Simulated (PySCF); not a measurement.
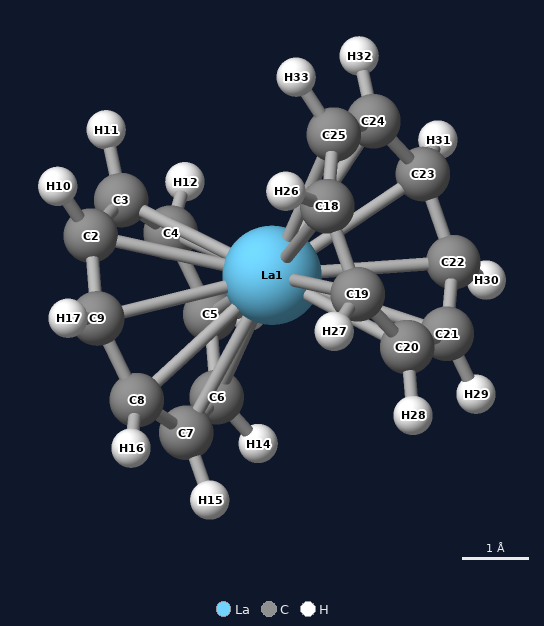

The structure as given in the input (ball-and-stick view, seen at a tilt; atoms are numbered from 1 in the order of the input). Sticks mark near contacts. Bond lengths as drawn: C–C 1.42 Å, C–H 1.10 Å and C–La 2.84 Å.

Single-point calculation, with input and output: C₁₆H₁₆La (charge −1)

The run: single-point calculation of C₁₆H₁₆La, charge −1. Method and program: RKS PBE, La lcecp-1-SVP with ECP46, C def2-SVP, H def2-SVP; non-relativistic Hamiltonian with a scalar-relativistic core potential; density fitting (PySCF 2.14.0).

It belongs to a series of runs on one base structure; here: finer grid at the relaxed geometry.

**The input**
```python
mol = gto.M(atom='''
La     0.00000     0.00000     0.00000
C      1.79695     0.48315     2.14212
C      0.92899     1.61227     2.14212
C     -0.48315     1.79695     2.14212
C     -1.61227     0.92899     2.14212
C     -1.79695    -0.48315     2.14212
C     -0.92899    -1.61227     2.14212
C      0.48315    -1.79695     2.14212
C      1.61227    -0.92899     2.14212
H      2.85991     0.76890     2.06506
H      1.47857     2.56596     2.06506
H     -0.76890     2.85991     2.06506
H     -2.56596     1.47857     2.06506
H     -2.85991    -0.76890     2.06506
H     -1.47857    -2.56596     2.06506
H      0.76890    -2.85991     2.06506
H      2.56596    -1.47857     2.06506
C      1.79695    -0.48315    -2.14212
C      0.92899    -1.61227    -2.14212
C     -0.48315    -1.79695    -2.14212
C     -1.61227    -0.92899    -2.14212
C     -1.79695     0.48315    -2.14212
C     -0.92899     1.61227    -2.14212
C      0.48315     1.79695    -2.14212
C      1.61227     0.92899    -2.14212
H      2.85991    -0.76890    -2.06506
H      1.47857    -2.56596    -2.06506
H     -0.76890    -2.85991    -2.06506
H     -2.56596    -1.47857    -2.06506
H     -2.85991     0.76890    -2.06506
H     -1.47857     2.56596    -2.06506
H      0.76890     2.85991    -2.06506
H      2.56596     1.47857    -2.06506''',
    basis={'La': 'lcecp-1-SVP', 'C': 'def2-SVP', 'H': 'def2-SVP'},
    ecp={'La': 'lcecp-1-SVP'},
    charge=-1, spin=0)
mf = dft.RKS(mol, xc='PBE')
mf.grids.atom_grid = (75, 302)  # f atoms: at least (60, 302), unpruned
mf = mf.density_fit()  # La AutoAux, C def2-universal-JKFIT, H def2-universal-JKFIT
mf.conv_tol = 1e-09; mf.max_cycle = 55
mf.kernel(dm0)
```

The script is an equivalent of the set-up of the self-consistent field. The run itself was carried out by a driver, which started from the orbitals of the step before it where there was one and computed the further properties.

Launch command:
```bash
OMP_NUM_THREADS=8 python <driver script>
```

**Log**
```
init E= -649.785227912988
  HOMO = -0.0127579793528692  LUMO = 0.0770602188589855  gap/eV = 2.44408
cycle= 1 E= -649.7852283083  delta_E= -3.95e-07  |g|= 0.000259  |ddm|= 0.00772
  HOMO = -0.0127898077935526  LUMO = 0.0770290618837439  gap/eV = 2.44410
cycle= 2 E= -649.785228214168  delta_E= 9.41e-08  |g|= 0.000606  |ddm|= 0.00148
  HOMO = -0.0127751245498756  LUMO = 0.0770401451876825  gap/eV = 2.44400
cycle= 3 E= -649.78522832304  delta_E= -1.09e-07  |g|= 0.000138  |ddm|= 0.00116
  HOMO = -0.0127694476624621  LUMO = 0.0770457706942693  gap/eV = 2.44400
cycle= 4 E= -649.785228328792  delta_E= -5.75e-09  |g|= 2.01e-05  |ddm|= 0.000258
  HOMO = -0.0127705243438898  LUMO = 0.0770461833955736  gap/eV = 2.44404
cycle= 5 E= -649.7852283289  delta_E= -1.08e-10  |g|= 5.53e-06  |ddm|= 4.04e-05
  HOMO = -0.0127701236304358  LUMO = 0.0770451155102698  gap/eV = 2.44400
Extra cycle  E= -649.785228328878  delta_E= 2.18e-11  |g|= 9.41e-06  |ddm|= 2.6e-05
converged SCF energy = -649.785228328878
```

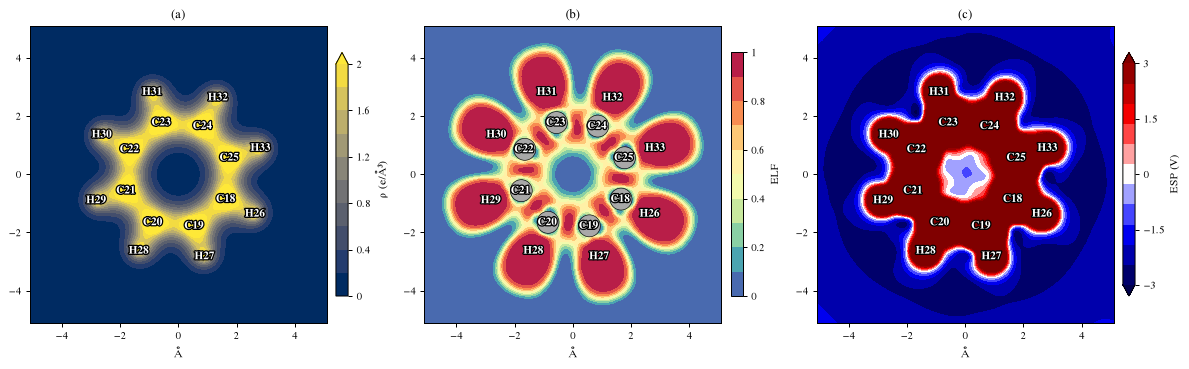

(a) electron density; (b) ELF; (c) electrostatic potential on the plane of atoms C18, C19 and C20. Grey discs, where drawn, cover atomic cores. The section cuts through C and H sites. C–C (1.42 Å): ρ is about 1.9 e/Å³ halfway; the ELF peaks at about 0.95 between the atoms, which marks a covalent bond.

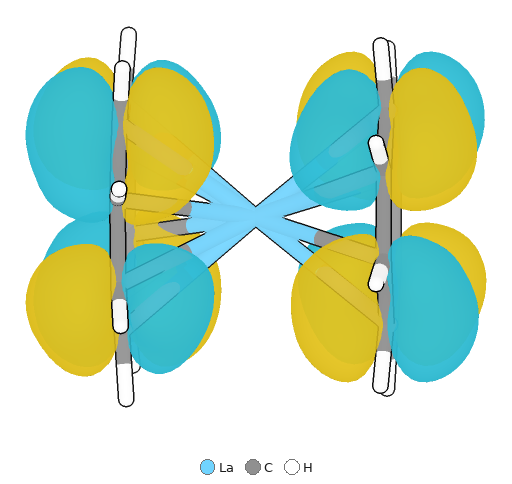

The HOMO at ±0.06 Å⁻³ᐟ² (yellow and cyan are the two phases), seen at a tilt. It is spread over the whole molecule. Its energy is −0.35 eV.

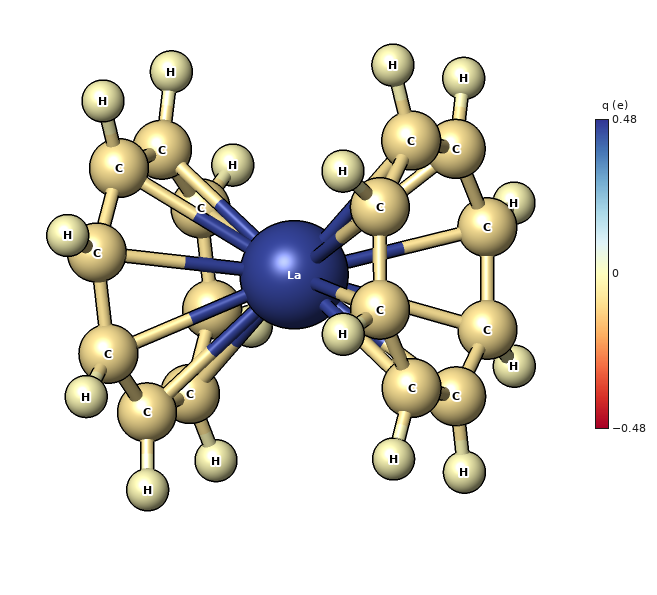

Mulliken charges, as the colour of each atom (ball-and-stick view, seen at a tilt; Mulliken charges depend strongly on the basis). By element: La +0.45, C −0.08 and H −0.01 e.

**Results in brief**

```tsv
quantity	value
outcome	converged
total energy	−649.785228 hartree
HOMO	−0.35 eV
LUMO	2.10 eV
largest force (length of the vector)	0.004 eV/Å
hardware	8 threads of Arm Neoverse N1, 24 GiB of memory available, shared host
wall time	47 s (CPU time 6.3 min)
peak memory	5.4 GiB
```
